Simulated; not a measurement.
# Infrared and Raman spectrum of PtSe₂ from first principles

A single layer of PtSe₂ with a hexagonal cell, 2.6 Å from its lowest to its highest nuclei, with a = 3.748 Å in the plane. Zone-centre modes computed with PBE by linear response. Each line is drawn with a width of 8 cm⁻¹, chosen for the plot; the lines are those of transverse modes.

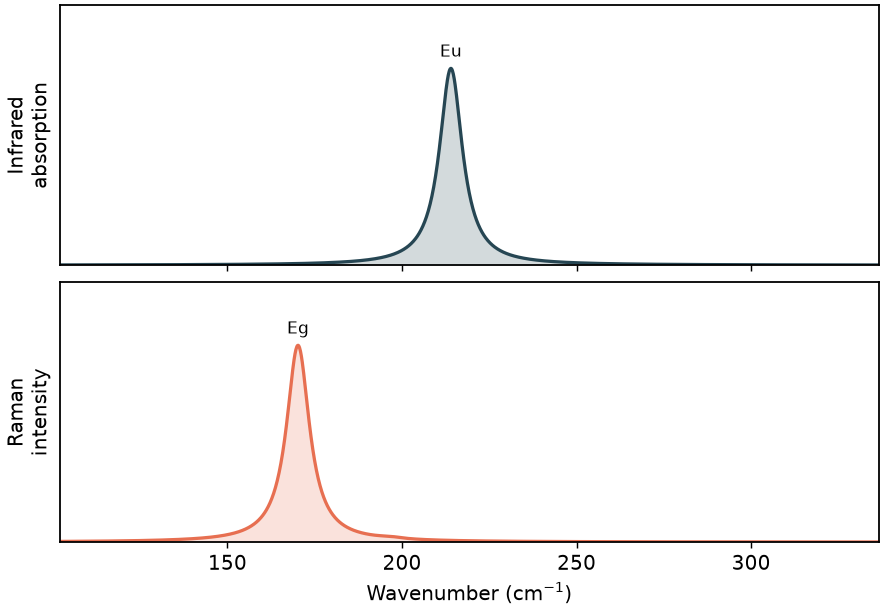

The primitive cell has three atoms, so there are 6 optical modes at the zone centre; they fall on four frequencies. Only the Eu mode at 214.0 cm⁻¹ shows in the infrared spectrum. Only the Eg mode at 170.2 cm⁻¹ shows in the Raman spectrum. No mode appears in both spectra, as must be in a crystal with inversion symmetry. The mode at 222 cm⁻¹ has next to no strength in either spectrum.

| frequency (cm⁻¹) | modes | symmetry | infrared (strongest = 100) | Raman (strongest = 100) |
| --- | --- | --- | --- | --- |
| 170.2 | 2 | Eg | 0 | 100 |
| 196.7 | 1 | A1g | 0 | 0.7 |
| 214.0 | 2 | Eu | 100 | 0 |
| 222.5 | 1 | A2u | 0 | 0 |

Run time: 13 min on 8 threads of Arm Neoverse V1, shared host (DFPT phonons and Raman tensors, PBE, PtSe2, 3 atoms, k-mesh 9×9×1, cutoff 420 eV).
